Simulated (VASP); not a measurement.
## Geometry relaxation of AlN (part 1 of 4)

AlN (Cmc2₁, 4 atoms in the cell), computed with Kohn-Sham DFT of a periodic cell, PBEsol, VASP PAW PBE potentials, recommended, no spin polarisation (VASP 6.6.1).

The structure was built on a prototype by a generator; it need not be a known phase.

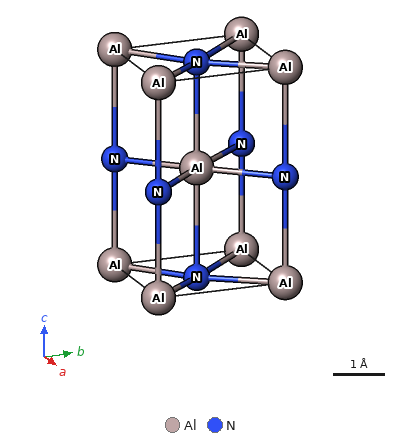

Figure 1. The structure as given in the input (ball-and-stick view of the cell of the calculation, seen slightly off an axis).

## INCAR
```
PREC = Accurate ; ENCUT = 600
EDIFF = 1E-6 ; ISMEAR = 0
SIGMA = 0.01 ; LREAL = F
LASPH = T ; NELM = 80
ALGO = Normal ; ISIF = 8
LWAVE = F ; LCHARG = F
GGA = PS ; IBRION = 2
NSW = 70 ; EDIFFG = -0.01
PSTRESS = 100.0
```

## KPOINTS
```
Automatic mesh
0
Gamma
  9 9 7
```

## POSCAR
```
AlN
1.0
    1.8488225708     -2.1261459565      0.0000000000
    1.8488225708      2.1261459565      0.0000000000
    0.0000000000      0.0000000000      4.4371741700
Al N
2 2
Direct
    0.0000000000      0.0000000000      0.0000000000
    0.5394535519      0.4605464481      0.5000000000
    0.0000000000      0.0000000000      0.4920000000
    0.5394535519      0.4605464481      0.9920000000
```

Machine: 1 thread of Intel Xeon (Emerald Rapids), 128 GiB of memory available, shared host.

Launched with:
```bash
cat potpaw_PBE.64/Al/POTCAR potpaw_PBE.64/N/POTCAR > POTCAR
mpirun -np 1 vasp_std > vasp.out
```

## OSZICAR
```
N       E                     dE             d eps       ncg     rms          rms(c)
DAV:   1     0.562582484177E+02    0.56258E+02   -0.82194E+03  2440   0.133E+03
DAV:   2    -0.300926088616E+02   -0.86351E+02   -0.78923E+02  3448   0.258E+02
DAV:   3    -0.339563962886E+02   -0.38638E+01   -0.38417E+01  3100   0.591E+01
DAV:   4    -0.339875154136E+02   -0.31119E-01   -0.31098E-01  2888   0.598E+00
DAV:   5    -0.339879350037E+02   -0.41959E-03   -0.41945E-03  3024   0.690E-01    0.109E+01
DAV:   6    -0.303626039100E+02    0.36253E+01   -0.11857E+01  3036   0.280E+01    0.393E+00
DAV:   7    -0.303211843225E+02    0.41420E-01   -0.65164E-01  2844   0.641E+00    0.265E+00
DAV:   8    -0.302881657291E+02    0.33019E-01   -0.81963E-02  2812   0.291E+00    0.479E-01
DAV:   9    -0.302835460822E+02    0.46196E-02   -0.16555E-02  3076   0.101E+00    0.227E-01
DAV:  10    -0.302836254366E+02   -0.79354E-04   -0.11406E-03  2876   0.307E-01    0.945E-02
DAV:  11    -0.302835720870E+02    0.53350E-04   -0.15512E-04  2912   0.113E-01    0.183E-02
DAV:  12    -0.302835722019E+02   -0.11488E-06   -0.30852E-06  2864   0.181E-02
   1 F= -.28106293E+02 E0= -.28106293E+02  d E =-.281063E+02
       N       E                     dE             d eps       ncg     rms          rms(c)
DAV:   1    -0.303239834840E+02   -0.40411E-01   -0.75567E+00  2528   0.269E+01    0.244E+00
DAV:   2    -0.301931343630E+02    0.13085E+00   -0.38799E-01  2892   0.562E+00    0.805E-01
DAV:   3    -0.301876933131E+02    0.54410E-02   -0.40785E-02  2828   0.188E+00    0.213E-01
DAV:   4    -0.301868242482E+02    0.86906E-03   -0.25099E-03  2936   0.442E-01    0.122E-01
DAV:   5    -0.301866066937E+02    0.21755E-03   -0.43712E-04  2876   0.190E-01    0.501E-02
DAV:   6    -0.301865943159E+02    0.12378E-04   -0.51578E-05  2852   0.710E-02    0.210E-02
DAV:   7    -0.301865942696E+02    0.46328E-07   -0.43243E-06  2844   0.199E-02
   2 F= -.28132589E+02 E0= -.28132589E+02  d E =-.262961E-01
       N       E                     dE             d eps       ncg     rms          rms(c)
DAV:   1    -0.302598362506E+02   -0.73242E-01   -0.95222E-01  2524   0.937E+00    0.858E-01
DAV:   2    -0.302432983271E+02    0.16538E-01   -0.48578E-02  2916   0.198E+00    0.283E-01
DAV:   3    -0.302426473409E+02    0.65099E-03   -0.51308E-03  2800   0.652E-01    0.761E-02
DAV:   4    -0.302425358074E+02    0.11153E-03   -0.36401E-04  2920   0.164E-01    0.422E-02
DAV:   5    -0.302425038835E+02    0.31924E-04   -0.59505E-05  2836   0.668E-02    0.169E-02
DAV:   6    -0.302425018471E+02    0.20364E-05   -0.49833E-06  2740   0.218E-02    0.736E-03
DAV:   7    -0.302425016568E+02    0.19032E-06   -0.49757E-07  1500   0.681E-03
   3 F= -.28145027E+02 E0= -.28145027E+02  d E =-.387340E-01
       N       E                     dE             d eps       ncg     rms          rms(c)
DAV:   1    -0.302667198022E+02   -0.24218E-01   -0.62039E+00  2408   0.231E+01    0.381E-01
DAV:   2    -0.302697562820E+02   -0.30365E-02   -0.75955E-02  3092   0.261E+00    0.222E-01
DAV:   3    -0.302674311286E+02    0.23252E-02   -0.31882E-03  2884   0.632E-01    0.721E-02
DAV:   4    -0.302673739791E+02    0.57149E-04   -0.15539E-03  2996   0.345E-01    0.340E-02
DAV:   5    -0.302673695108E+02    0.44682E-05   -0.84220E-05  2716   0.934E-02    0.140E-02
DAV:   6    -0.302673695869E+02   -0.76060E-07   -0.50562E-06  2964   0.220E-02
   4 F= -.28171304E+02 E0= -.28171304E+02  d E =-.262777E-01
       N       E                     dE             d eps       ncg     rms          rms(c)
DAV:   1    -0.302693484099E+02   -0.19789E-02   -0.36404E+01  2408   0.560E+01    0.941E-01
DAV:   2    -0.302925230508E+02   -0.23175E-01   -0.49080E-01  3096   0.668E+00    0.549E-01
DAV:   3    -0.302796437888E+02    0.12879E-01   -0.16267E-02  2888   0.139E+00    0.230E-01
DAV:   4    -0.302781687612E+02    0.14750E-02   -0.10783E-02  3136   0.953E-01    0.858E-02
DAV:   5    -0.302781759806E+02   -0.72195E-05   -0.11290E-03  2656   0.321E-01    0.545E-02
DAV:   6    -0.302781726743E+02    0.33063E-05   -0.23470E-05  3016   0.482E-02    0.343E-02
DAV:   7    -0.302781658330E+02    0.68413E-05   -0.21099E-05  3156   0.519E-02    0.356E-03
DAV:   8    -0.302781658274E+02    0.56302E-08   -0.40550E-06  2528   0.202E-02
   5 F= -.28185531E+02 E0= -.28185531E+02  d E =-.405045E-01
       N       E                     dE             d eps       ncg     rms          rms(c)
DAV:   1    -0.302800933837E+02   -0.19276E-02   -0.16422E+00  2424   0.119E+01    0.188E-01
DAV:   2    -0.302810183631E+02   -0.92498E-03   -0.20031E-02  3072   0.132E+00    0.111E-01
DAV:   3    -0.302804094582E+02    0.60890E-03   -0.88057E-04  2888   0.328E-01    0.334E-02
DAV:   4    -0.302804033007E+02    0.61575E-05   -0.38823E-04  2980   0.170E-01    0.173E-02
DAV:   5    -0.302804020020E+02    0.12987E-05   -0.17641E-05  2696   0.421E-02    0.699E-03
DAV:   6    -0.302804019195E+02    0.82524E-07   -0.96150E-07  1968   0.923E-03
   6 F= -.28187041E+02 E0= -.28187041E+02  d E =-.420143E-01
       N       E                     dE             d eps       ncg     rms          rms(c)
DAV:   1    -0.303019580163E+02   -0.21556E-01   -0.44170E-01  2416   0.636E+00    0.302E-01
DAV:   2    -0.303002843930E+02    0.16736E-02   -0.93159E-03  3036   0.894E-01    0.120E-01
DAV:   3    -0.303001111811E+02    0.17321E-03   -0.86301E-04  2836   0.269E-01    0.344E-02
DAV:   4    -0.303000909866E+02    0.20195E-04   -0.79817E-05  3020   0.793E-02    0.177E-02
DAV:   5    -0.303000852718E+02    0.57147E-05   -0.14869E-05  2836   0.348E-02    0.690E-03
DAV:   6    -0.303000849026E+02    0.36926E-06   -0.12273E-06  1824   0.117E-02
   7 F= -.28191011E+02 E0= -.28191011E+02  d E =-.397001E-02
       N       E                     dE             d eps       ncg     rms          rms(c)
DAV:   1    -0.303083767287E+02   -0.82915E-02   -0.97021E-02  2416   0.298E+00    0.141E-01
DAV:   2    -0.303080093486E+02    0.36738E-03   -0.20692E-03  3032   0.420E-01    0.551E-02
DAV:   3    -0.303079715998E+02    0.37749E-04   -0.18310E-04  2828   0.124E-01    0.158E-02
DAV:   4    -0.303079670570E+02    0.45428E-05   -0.16828E-05  3020   0.366E-02    0.819E-03
DAV:   5    -0.303079656806E+02    0.13764E-05   -0.31756E-06  2608   0.162E-02    0.327E-03
DAV:   6    -0.303079655536E+02    0.12692E-06   -0.27077E-07  1532   0.549E-03
   8 F= -.28191506E+02 E0= -.28191506E+02  d E =-.446491E-02
       N       E                     dE             d eps       ncg     rms          rms(c)
DAV:   1    -0.303084294336E+02   -0.46375E-03   -0.87017E-02  2408   0.278E+00    0.474E-02
DAV:   2    -0.303084985477E+02   -0.69114E-04   -0.11806E-03  3056   0.307E-01    0.272E-02
DAV:   3    -0.303084768679E+02    0.21680E-04   -0.31427E-05  2884   0.626E-02    0.108E-02
DAV:   4    -0.303084750200E+02    0.18479E-05   -0.13536E-05  3004   0.342E-02    0.426E-03
DAV:   5    -0.303084751407E+02   -0.12073E-06   -0.88613E-07  1616   0.941E-03
   9 F= -.28193452E+02 E0= -.28193452E+02  d E =-.194601E-02
       N       E                     dE             d eps       ncg     rms          rms(c)
DAV:   1    -0.303086736056E+02   -0.19859E-03   -0.78334E-01  2408   0.836E+00    0.143E-01
DAV:   2    -0.303092888955E+02   -0.61529E-03   -0.10663E-02  3056   0.925E-01    0.807E-02
DAV:   3    -0.303090938058E+02    0.19509E-03   -0.26817E-04  2884   0.186E-01    0.324E-02
DAV:   4    -0.303090758137E+02    0.17992E-04   -0.12990E-04  3016   0.106E-01    0.129E-02
DAV:   5    -0.303090766279E+02   -0.81418E-06   -0.93461E-06  2712   0.299E-02
  10 F= -.28198359E+02 E0= -.28198359E+02  d E =-.685286E-02
       N       E                     dE             d eps       ncg     rms          rms(c)
DAV:   1    -0.303038402787E+02    0.52355E-02   -0.31361E+00  2408   0.167E+01    0.291E-01
DAV:   2    -0.303062755052E+02   -0.24352E-02   -0.43239E-02  3044   0.187E+00    0.161E-01
DAV:   3    -0.303054883555E+02    0.78715E-03   -0.10108E-03  2896   0.368E-01    0.664E-02
DAV:   4    -0.303054084162E+02    0.79939E-04   -0.58143E-04  3004   0.224E-01    0.259E-02
DAV:   5    -0.303054113114E+02   -0.28951E-05   -0.45830E-05  2692   0.675E-02    0.109E-02
DAV:   6    -0.303054111654E+02    0.14602E-06   -0.96201E-07  2020   0.104E-02
  11 F= -.28203286E+02 E0= -.28203286E+02  d E =-.117806E-01
       N       E                     dE             d eps       ncg     rms          rms(c)
DAV:   1    -0.303040292668E+02    0.13820E-02   -0.86906E-02  2400   0.279E+00    0.476E-02
DAV:   2    -0.303040978320E+02   -0.68565E-04   -0.11809E-03  3052   0.309E-01    0.279E-02
DAV:   3    -0.303040749226E+02    0.22909E-04   -0.33634E-05  2924   0.647E-02    0.106E-02
DAV:   4    -0.303040733310E+02    0.15916E-05   -0.14002E-05  3000   0.349E-02    0.431E-03
DAV:   5    -0.303040734642E+02   -0.13313E-06   -0.86804E-07  1596   0.929E-03
  12 F= -.28203374E+02 E0= -.28203374E+02  d E =-.118683E-01
       N       E                     dE             d eps       ncg     rms          rms(c)
DAV:   1    -0.303084131834E+02   -0.43399E-02   -0.52952E-01  2404   0.673E+00    0.113E-01
DAV:   2    -0.303088484146E+02   -0.43523E-03   -0.72397E-03  3012   0.762E-01    0.667E-02
DAV:   3    -0.303086779786E+02    0.17044E-03   -0.19564E-04  2912   0.164E-01    0.251E-02
DAV:   4    -0.303086648016E+02    0.13177E-04   -0.12501E-04  2964   0.100E-01    0.112E-02
DAV:   5    -0.303086648112E+02   -0.95637E-08   -0.82830E-06  2764   0.283E-02
  13 F= -.28206382E+02 E0= -.28206382E+02  d E =-.300799E-02
       N       E                     dE             d eps       ncg     rms          rms(c)
DAV:   1    -0.303162385479E+02   -0.75737E-02   -0.47754E+00  2408   0.202E+01    0.346E-01
DAV:   2    -0.303201761626E+02   -0.39376E-02   -0.66247E-02  3000   0.231E+00    0.207E-01
DAV:   3    -0.303185654330E+02    0.16107E-02   -0.19820E-03  2888   0.513E-01    0.760E-02
DAV:   4    -0.303184490418E+02    0.11639E-03   -0.10813E-03  2948   0.295E-01    0.348E-02
DAV:   5    -0.303184498057E+02   -0.76392E-06   -0.68032E-05  2816   0.793E-02    0.180E-02
DAV:   6    -0.303184485533E+02    0.12525E-05   -0.11966E-06  1976   0.123E-02    0.836E-03
DAV:   7    -0.303184476331E+02    0.92016E-06   -0.29599E-06  2556   0.189E-02
  14 F= -.28211410E+02 E0= -.28211410E+02  d E =-.803597E-02
       N       E                     dE             d eps       ncg     rms          rms(c)
DAV:   1    -0.303341392272E+02   -0.15691E-01   -0.40039E-01  2404   0.602E+00    0.224E-01
DAV:   2    -0.303333296567E+02    0.80957E-03   -0.66052E-03  3056   0.738E-01    0.959E-02
DAV:   3    -0.303331914006E+02    0.13826E-03   -0.59612E-04  2764   0.225E-01    0.274E-02
DAV:   4    -0.303331787996E+02    0.12601E-04   -0.58561E-05  2976   0.688E-02    0.138E-02
DAV:   5    -0.303331751421E+02    0.36575E-05   -0.99510E-06  2860   0.298E-02    0.529E-03
DAV:   6    -0.303331749133E+02    0.22882E-06   -0.10358E-06  1516   0.106E-02
  15 F= -.28214621E+02 E0= -.28214621E+02  d E =-.321065E-02
       N       E                     dE             d eps       ncg     rms          rms(c)
DAV:   1    -0.303426705522E+02   -0.94954E-02   -0.20650E-01  2412   0.432E+00    0.160E-01
DAV:   2    -0.303422584723E+02    0.41208E-03   -0.34239E-03  3052   0.530E-01    0.677E-02
DAV:   3    -0.303421878959E+02    0.70576E-04   -0.29912E-04  2768   0.160E-01    0.193E-02
DAV:   4    -0.303421813608E+02    0.65351E-05   -0.29556E-05  2976   0.490E-02    0.987E-03
DAV:   5    -0.303421794432E+02    0.19176E-05   -0.50353E-06  2724   0.212E-02    0.386E-03
DAV:   6    -0.303421792952E+02    0.14802E-06   -0.53116E-07  1424   0.756E-03
  16 F= -.28215333E+02 E0= -.28215333E+02  d E =-.392260E-02
       N       E                     dE             d eps       ncg     rms          rms(c)
DAV:   1    -0.303388007832E+02    0.33787E-02   -0.23373E-01  2416   0.459E+00    0.113E-01
DAV:   2    -0.303387743349E+02    0.26448E-04   -0.32239E-03  3072   0.504E-01    0.552E-02
DAV:   3    -0.303387143061E+02    0.60029E-04   -0.15930E-04  2732   0.126E-01    0.182E-02
DAV:   4    -0.303387098112E+02    0.44949E-05   -0.24008E-05  3004   0.463E-02    0.749E-03
DAV:   5    -0.303387095831E+02    0.22805E-06   -0.27191E-06  2284   0.165E-02
  17 F= -.28217282E+02 E0= -.28217282E+02  d E =-.194920E-02
       N       E                     dE             d eps       ncg     rms          rms(c)
DAV:   1    -0.303339161883E+02    0.47936E-02   -0.25950E-01  2416   0.484E+00    0.118E-01
DAV:   2    -0.303338885848E+02    0.27604E-04   -0.35506E-03  3072   0.530E-01    0.575E-02
DAV:   3    -0.303338221724E+02    0.66412E-04   -0.17642E-04  2732   0.133E-01    0.189E-02
DAV:   4    -0.303338172696E+02    0.49028E-05   -0.26321E-05  3008   0.485E-02    0.805E-03
DAV:   5    -0.303338170146E+02    0.25498E-06   -0.30014E-06  2424   0.172E-02
  18 F= -.28218087E+02 E0= -.28218087E+02  d E =-.275454E-02
       N       E                     dE             d eps       ncg     rms          rms(c)
DAV:   1    -0.303332043913E+02    0.61288E-03   -0.31324E-03  2424   0.531E-01    0.127E-02
DAV:   2    -0.303332046365E+02   -0.24517E-06   -0.41374E-05  3072   0.571E-02    0.600E-03
DAV:   3    -0.303332039249E+02    0.71155E-06   -0.18924E-06  1756   0.145E-02
  19 F= -.28218097E+02 E0= -.28218097E+02  d E =-.276454E-02
       N       E                     dE             d eps       ncg     rms          rms(c)
DAV:   1    -0.303329694445E+02    0.23519E-03   -0.43275E-04  2420   0.196E-01    0.510E-03
DAV:   2    -0.303329693933E+02    0.51115E-07   -0.50121E-06  3084   0.202E-02
  20 F= -.28218097E+02 E0= -.28218097E+02  d E =-.276436E-02
       N       E                     dE             d eps       ncg     rms          rms(c)
DAV:   1    -0.303335015668E+02   -0.53212E-03   -0.98617E-04  2412   0.298E-01    0.957E-03
DAV:   2    -0.303335012936E+02    0.27317E-06   -0.19130E-05  3032   0.412E-02    0.495E-03
DAV:   3    -0.303335009267E+02    0.36690E-06   -0.88300E-07  1744   0.963E-03
  21 F= -.28218180E+02 E0= -.28218180E+02  d E =-.826999E-04
       N       E                     dE             d eps       ncg     rms          rms(c)
DAV:   1    -0.303350151981E+02   -0.15139E-02   -0.87573E-03  2424   0.886E-01    0.289E-02
DAV:   2    -0.303350124936E+02    0.27045E-05   -0.15949E-04  3032   0.119E-01    0.145E-02
DAV:   3    -0.303350093497E+02    0.31438E-05   -0.90921E-06  2848   0.291E-02    0.512E-03
DAV:   4    -0.303350090369E+02    0.31289E-06   -0.10045E-06  1752   0.983E-03
  22 F= -.28218341E+02 E0= -.28218341E+02  d E =-.243929E-03
       N       E                     dE             d eps       ncg     rms          rms(c)
DAV:   1    -0.303376618865E+02   -0.26525E-02   -0.35055E-02  2432   0.177E+00    0.573E-02
DAV:   2    -0.303376526278E+02    0.92587E-05   -0.64151E-04  3032   0.239E-01    0.283E-02
DAV:   3    -0.303376409826E+02    0.11645E-04   -0.35967E-05  2840   0.578E-02    0.999E-03
DAV:   4    -0.303376399675E+02    0.10151E-05   -0.42458E-06  2944   0.193E-02    0.454E-03
DAV:   5    -0.303376397231E+02    0.24442E-06   -0.55682E-07  1424   0.761E-03
  23 F= -.28218276E+02 E0= -.28218276E+02  d E =-.179137E-03
       N       E                     dE             d eps       ncg     rms          rms(c)
DAV:   1    -0.303360663074E+02    0.15737E-02   -0.13640E-02  2416   0.111E+00    0.359E-02
DAV:   2    -0.303360630073E+02    0.33001E-05   -0.25296E-04  3032   0.150E-01    0.178E-02
DAV:   3    -0.303360588059E+02    0.42014E-05   -0.13841E-05  2836   0.361E-02    0.632E-03
DAV:   4    -0.303360585373E+02    0.26863E-06   -0.15672E-06  1992   0.123E-02
  24 F= -.28218377E+02 E0= -.28218377E+02  d E =-.279568E-03
       N       E                     dE             d eps       ncg     rms          rms(c)
DAV:   1    -0.303351176280E+02    0.94118E-03   -0.15795E-03  2464   0.371E-01    0.200E-02
DAV:   2    -0.303351106408E+02    0.69872E-05   -0.45026E-05  3016   0.639E-02    0.804E-03
DAV:   3    -0.303351096252E+02    0.10156E-05   -0.45094E-06  2776   0.197E-02    0.222E-03
DAV:   4    -0.303351095260E+02    0.99153E-07   -0.41629E-07  1368   0.611E-03
  25 F= -.28218441E+02 E0= -.28218441E+02  d E =-.641722E-04
       N       E                     dE             d eps       ncg     rms          rms(c)
DAV:   1    -0.303322411669E+02    0.28685E-02   -0.14099E-02  2476   0.111E+00    0.601E-02
DAV:   2    -0.303321769615E+02    0.64205E-04   -0.39210E-04  3020   0.188E-01    0.243E-02
DAV:   3    -0.303321680772E+02    0.88844E-05   -0.39590E-05  2840   0.582E-02    0.685E-03
```

Timing: the PBEsol cell relaxation behind this (4 atoms in its input) took 3.7 min on one MPI rank of Intel Xeon Platinum 8559C (Emerald Rapids). The machine was shared, so the time is rough.
